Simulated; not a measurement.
# Atoms in LiF

LiF in the cubic space group F4̄3m, a = 4.310 Å. The picture shows the structure after relaxing cell and atoms with PBEsol.

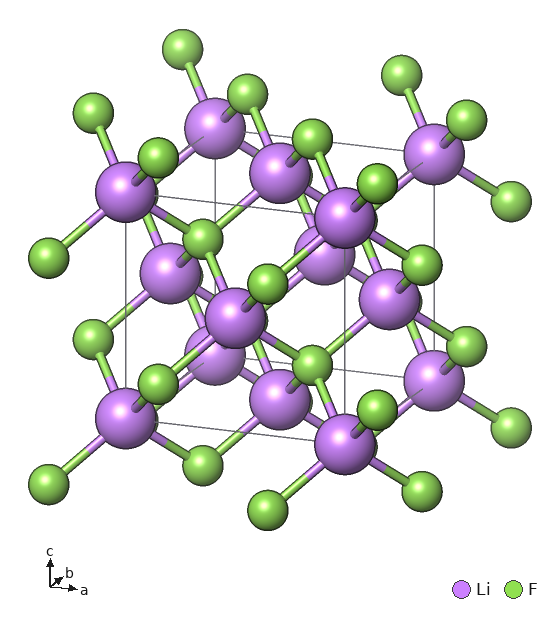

Thin lines mark the conventional cell. Atoms beyond the cell are drawn where they complete the neighbours of those inside.

## Questions

1. By how many F atoms is Li surrounded, and in which shape?
2. And seen from F: to which atoms is it bound?
3. Which formula do these two numbers give?

## Answers

1. Four F, at the corners of a regular tetrahedron, 1.87 Å away.
2. To four Li.
3. Each Li has 4 bonds to F and each F has 4 to Li, so there is 4/4 = 1 F for each Li: LiF.

The structure was constructed for the calculation and doesn't come from an experiment.

Cost of the run (cell relaxation, PBEsol, LiF, 2 atoms, k-mesh 8×8×8, cutoff 420 eV): 0.74 s of wall time on 4 threads of Arm Neoverse V1, shared host.
